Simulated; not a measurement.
H4OSi···CH4

The calculation's input:

```
crystal:
  periodic: [false, false, false]
  atoms:
    - { symbol: Si, position_ang: [-0.732049, 1.237884, -0.500347] }
    - { symbol: C, position_ang: [0.604557, -1.266768, 0.942798] }
    - { symbol: H, position_ang: [-1.77446, 0.162314, -0.636255] }
    - { symbol: H, position_ang: [-0.363503, 1.430837, 0.9409] }
    - { symbol: H, position_ang: [-1.328795, 2.526229, -0.999856] }
    - { symbol: H, position_ang: [1.040991, -0.616033, 0.188732] }
    - { symbol: O, position_ang: [0.659367, 0.880576, -1.478591] }
    - { symbol: H, position_ang: [-0.48069, -1.386105, 0.780217] }
    - { symbol: H, position_ang: [1.086995, -2.262004, 0.894425] }
    - { symbol: H, position_ang: [0.773626, -0.827806, 1.940819] }
    - { symbol: H, position_ang: [0.513763, 0.120775, -2.073041] }
basis:
  gaussian: { orbitals: def2-SVP }
hamiltonian:
  xc: revpbe
  dispersion: d4
relax:
  f_tol: 0.03
  max_steps: 50
output:
  orbitals: {}
```

Command:

```sh
dft run input.yaml --threads 2 --pin off --max-ram 3072MiB --backend cpu --events-out ev --progress --plain --runs-dir out
```

The fields are those of the relaxed geometry.

These are results of RKS revPBE-D4/def2-SVP, not measurements.

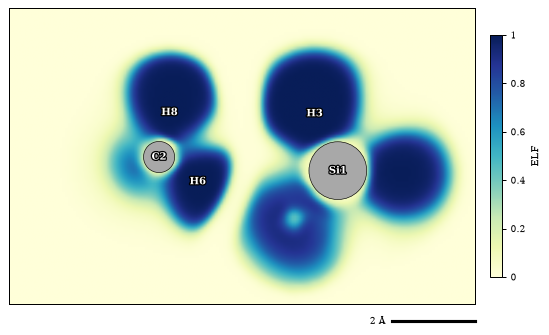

Figure 1. Electron localisation function on the plane of atoms H6, C2 and H8. Grey discs cover the atomic cores.

**Read the bonding off the picture.**

The section cuts through Si, C and H sites.
C–H (1.11 Å): the ELF climbs to about 1 towards the hydrogen, as it does in any bond to H; a covalent bond by its length.
Si–H (1.51 Å): the ELF climbs to about 1 towards the hydrogen.
The ELF also peaks beside O7, away from the bonds: lone-pair regions.

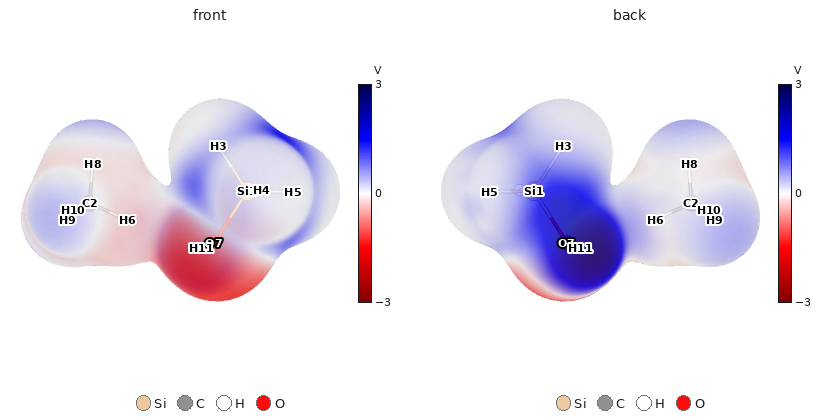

Figure 2. The molecular electrostatic potential painted on the density surface at 0.002 e/bohr³, seen from the front and from behind; red is negative and blue positive.

**Describe the electrostatic potential map.**

The most negative region (about −1.3 V, or −30 kcal/mol for a unit charge) lies over O7, the most positive (about +2.5 V, or +58 kcal/mol for a unit charge) over H11. O7 is a likely acceptor of a hydrogen bond.

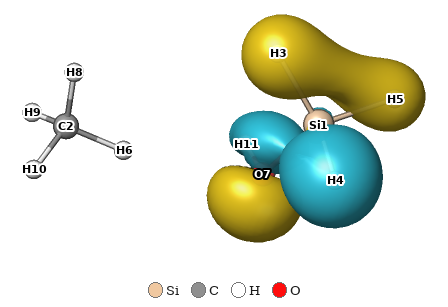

Figure 3. The HOMO−1 at ±0.15 Å⁻³ᐟ² (yellow and cyan are the two phases), seen from one side.

**Where does this orbital lie, and at what energy?**

By Hirshfeld shares it lies mainly on O7 (about 35 %), Si1 (about 25 %), H4 (about 20 %), H3 (about 10 %) and H5 (about 5 %). Its energy is −7.80 eV.

Time and hardware: the revPBE-D4/def2-SVP relaxation behind this (11 atoms in its input) needed 23 s of wall time on 2 threads of Intel Xeon Platinum 8488C (Sapphire Rapids), with a peak memory of 0.14 GiB. The host was shared, and the program was a development build.
